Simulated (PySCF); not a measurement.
PO: geometry relaxation

The run: geometry relaxation of PO (Phosphorus monoxide), multiplicity 2, SMILES O=[P]. Method and program: B3LYP/6-31G*, UKS (PySCF 2.14.0).

The geometry comes from this level: GFN2-xTB. Figures and captions count atoms from 1; the log counts them from 0 in places.

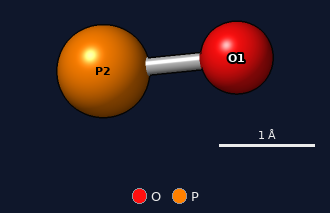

**Figure 1.** The input geometry (ball-and-stick view, seen at a tilt; atoms are numbered from 1 in the order of the input). Bond lengths as drawn: O–P 1.46 Å.

Input (calc.py)
```python
from pyscf import gto, dft
from pyscf.geomopt.geometric_solver import kernel as optimise

molecule = gto.M(
    atom='''
O      0.000000     0.000000     0.000000
P      0.000000     0.000000     1.455090
''',
    basis='6-31g*',
    verbose=3,
    spin=1,
    max_memory=1860,
    charge=0,
)

mf = dft.UKS(molecule)
mf.xc = 'b3lyp'
mf.conv_tol = 1e-10
mf.grids.level = 5
converged, mol_eq = optimise(mf, maxsteps=60, convergence_set='GAU_TIGHT')
print('converged:', converged)
print(mol_eq.tostring())

mf.reset(mol_eq)
molecule = mol_eq
mf.kernel()
if not mf.converged:
    mf = mf.newton().run(mf.mo_coeff, mf.mo_occ)
e_tot = mf.e_tot
print('Final energy', e_tot)
```

Machine: 1 thread of Arm Neoverse V1, 24 GiB of memory available, shared host.

Launched with:
```bash
OMP_NUM_THREADS=1 python calc.py
```

Log
```
#|     Arguments passed to driver run_optimizer():      |#
convergence_set           GAU_TIGHT
customengine              <pyscf.geomopt.geometric_solver.PySCFEngine object>
maxiter                   60
----------------------------------------------------------
Custom engine selected.
Bonds will be generated from interatomic distances less than 1.20 times sum of covalent radii
6 internal coordinates being used (instead of 6 Cartesians)
Internal coordinate system (atoms numbered from 1):
Distance 1-2
Translation-X 1-2
Translation-Y 1-2
Translation-Z 1-2
Rotation-A 1-2
Rotation-B 1-2
Rotation-C 1-2
<class 'geometric.internal.Distance'> : 1
<class 'geometric.internal.TranslationX'> : 1
<class 'geometric.internal.TranslationY'> : 1
<class 'geometric.internal.TranslationZ'> : 1
<class 'geometric.internal.RotationA'> : 1
<class 'geometric.internal.RotationB'> : 1
<class 'geometric.internal.RotationC'> : 1
> ===== Optimization Info: ====
> Job type: Energy minimization
> Maximum number of optimization cycles: 60
> Initial / maximum trust radius (Angstrom): 0.100 / 0.300
> Convergence Criteria:
> Will converge when all 5 criteria are reached:
>  |Delta-E| < 1.00e-06
>  RMS-Grad  < 1.00e-05
>  Max-Grad  < 1.50e-05
>  RMS-Disp  < 4.00e-05
>  Max-Disp  < 6.00e-05
> === End Optimization Info ===

Geometry optimization cycle 1
Cartesian coordinates (Angstrom)
 Atom        New coordinates             dX        dY        dZ
   O   0.000000   0.000000   0.000000    0.000000  0.000000  0.000000
   P   0.000000   0.000000   1.455090    0.000000  0.000000  0.000000

WARN: Mole.unit (angstrom) is changed to Bohr

WARN: HOMO -0.151570773886584 >= LUMO -0.151570773886584

converged SCF energy = -416.52434629339  <S^2> = 0.75246805  2S+1 = 2.0024665
--------------- UKS_Scanner gradients ---------------
         x                y                z
0 O     0.0000000000     0.0000000000     0.0571708838
1 P     0.0000000000    -0.0000000000    -0.0571705674
----------------------------------------------
cycle 1: E = -416.524346293  dE = -416.524  norm(grad) = 0.0808516
Step    0 : Gradient = 5.717e-02/5.717e-02 (rms/max) Energy = -416.5243462934
Hessian Eigenvalues: 5.00000e-02 5.00000e-02 5.00000e-02 ... 5.00000e-02 5.00000e-02 9.37021e-01

Geometry optimization cycle 2
Cartesian coordinates (Angstrom)
 Atom        New coordinates             dX        dY        dZ
   O  -0.000000  -0.000000  -0.016147   -0.000000 -0.000000 -0.016147
   P  -0.000000   0.000000   1.471230   -0.000000  0.000000  0.016140
converged SCF energy = -416.52646691372  <S^2> = 0.75252673  2S+1 = 2.0025251
--------------- UKS_Scanner gradients ---------------
         x                y                z
0 O    -0.0000000000     0.0000000000     0.0136864899
1 P     0.0000000000    -0.0000000000    -0.0136858726
----------------------------------------------
cycle 2: E = -416.526466914  dE = -0.00212062  norm(grad) = 0.0193552
Step    1 : Displace = 1.614e-02/1.614e-02 (rms/max) Trust = 1.000e-01 (=) Grad = 1.369e-02/1.369e-02 (rms/max) E (change) = -416.5264669137 (-2.121e-03) Quality = 1.216
Hessian Eigenvalues: 5.00000e-02 5.00000e-02 5.00000e-02 ... 5.00000e-02 5.00000e-02 7.12706e-01

Geometry optimization cycle 3
Cartesian coordinates (Angstrom)
 Atom        New coordinates             dX        dY        dZ
   O   0.000000  -0.000000  -0.021236    0.000000 -0.000000 -0.005090
   P  -0.000000   0.000000   1.476302   -0.000000  0.000000  0.005072
converged SCF energy = -416.52661249358  <S^2> = 0.75254452  2S+1 = 2.0025429
--------------- UKS_Scanner gradients ---------------
         x                y                z
0 O     0.0000000000    -0.0000000000     0.0015961487
1 P     0.0000000000     0.0000000000    -0.0015954723
----------------------------------------------
cycle 3: E = -416.526612494  dE = -0.00014558  norm(grad) = 0.00225682
Step    2 : Displace = 5.081e-03/5.081e-03 (rms/max) Trust = 1.414e-01 (+) Grad = 1.596e-03/1.596e-03 (rms/max) E (change) = -416.5266124936 (-1.456e-04) Quality = 1.108
Hessian Eigenvalues: 5.00000e-02 5.00000e-02 5.00000e-02 ... 5.00000e-02 5.00000e-02 6.29605e-01

Geometry optimization cycle 4
Cartesian coordinates (Angstrom)
 Atom        New coordinates             dX        dY        dZ
   O   0.000000   0.000000  -0.021915   -0.000000  0.000000 -0.000679
   P  -0.000000   0.000000   1.476965   -0.000000 -0.000000  0.000662
converged SCF energy = -416.526614579858  <S^2> = 0.75254683  2S+1 = 2.0025452
--------------- UKS_Scanner gradients ---------------
         x                y                z
0 O    -0.0000000000    -0.0000000000     0.0000532559
1 P    -0.0000000000    -0.0000000000    -0.0000525727
----------------------------------------------
cycle 4: E = -416.52661458  dE = -2.08628e-06  norm(grad) = 7.48337e-05
Step    3 : Displace = 6.706e-04/6.706e-04 (rms/max) Trust = 2.000e-01 (+) Grad = 5.292e-05/5.326e-05 (rms/max) E (change) = -416.5266145799 (-2.086e-06) Quality = 1.032
Hessian Eigenvalues: 4.99997e-02 5.00000e-02 5.00000e-02 ... 5.00000e-02 5.00000e-02 6.08730e-01

Geometry optimization cycle 5
Cartesian coordinates (Angstrom)
 Atom        New coordinates             dX        dY        dZ
   O   0.000000   0.000000  -0.021946    0.000000  0.000000 -0.000031
   P  -0.000000   0.000000   1.476980    0.000000  0.000000  0.000015
converged SCF energy = -416.526614582142  <S^2> = 0.75254691  2S+1 = 2.0025453
--------------- UKS_Scanner gradients ---------------
         x                y                z
0 O    -0.0000000000    -0.0000000000     0.0000006901
1 P     0.0000000000     0.0000000000    -0.0000000067
----------------------------------------------
cycle 5: E = -416.526614582  dE = -2.28425e-09  norm(grad) = 6.90145e-07
```

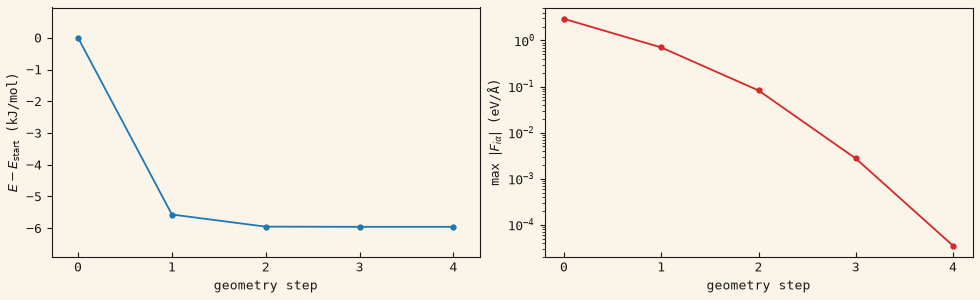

**Figure 2.** Progress of the relaxation, step by step (steps are counted from 0).

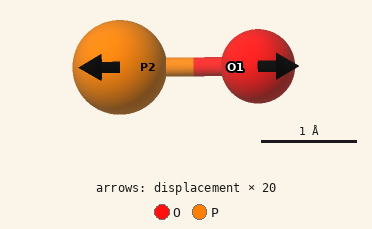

**Figure 3.** The starting structure with the displacements as black arrows, magnified 20 times (ball-and-stick view, seen at a tilt). The two geometries are laid on each other by the best rigid fit. Over 4 geometry steps the energy falls by 5.96 kJ/mol. Largest force component: 2.9 eV/Å at the start, under 0.0001 eV/Å at the end. The largest moves after the best rigid fit, 0.022 Å, are those of O1 and P2. By element the largest moves are P 0.022 Å, O 0.022 Å. Among the contacts that change: O1–P2 1.455 → 1.499 Å. (Atoms are counted from 1 in the order of the input.)

```
Step    4 : Displace = 2.300e-05/2.300e-05 (rms/max) Trust = 2.828e-01 (+) Grad = 4.880e-07/6.901e-07 (rms/max) E (change) = -416.5266145821 (-2.284e-09) Quality = 0.991
Hessian Eigenvalues: 4.99997e-02 5.00000e-02 5.00000e-02 ... 5.00000e-02 5.00000e-02 6.08730e-01
Converged! =D

converged: True
O           0.00000000        0.00000000       -0.02194581
P          -0.00000000        0.00000000        1.47698014

WARN: HOMO -0.155267677754528 >= LUMO -0.155267677754527

converged SCF energy = -416.526614580395  <S^2> = 0.75254691  2S+1 = 2.0025453
Final energy -416.5266145803946
```

Trajectory as extended XYZ (Å, eV, eV/Å), 5 frames, from step=0 to step=4
```
2
Properties=species:S:1:pos:R:3:forces:R:3 step=0 energy=-11334.20487
O     0.0000    0.0000    0.0000    0.0000   0.0000  -2.9398
P     0.0000    0.0000    1.4551    0.0000   0.0000   2.9398
2
Properties=species:S:1:pos:R:3:forces:R:3 step=1 energy=-11334.26257
O     0.0000    0.0000   -0.0161    0.0000   0.0000  -0.7038
P     0.0000    0.0000    1.4712    0.0000   0.0000   0.7038
2
Properties=species:S:1:pos:R:3:forces:R:3 step=2 energy=-11334.26653
O     0.0000    0.0000   -0.0212    0.0000   0.0000  -0.0821
P     0.0000    0.0000    1.4763    0.0000   0.0000   0.0820
2
Properties=species:S:1:pos:R:3:forces:R:3 step=3 energy=-11334.26659
O     0.0000    0.0000   -0.0219    0.0000   0.0000  -0.0027
P     0.0000    0.0000    1.4770    0.0000   0.0000   0.0027
2
Properties=species:S:1:pos:R:3:forces:R:3 step=4 energy=-11334.26659
O     0.0000    0.0000   -0.0219    0.0000   0.0000   0.0000
P     0.0000    0.0000    1.4770    0.0000   0.0000   0.0000
```

Key numbers

```csv
quantity,value
outcome,converged
total energy,−416.526615 hartree
basis functions,32
⟨S²⟩,0.753
dipole moment,2.00 D
wall time,20 s
peak memory,0.4 GiB
```
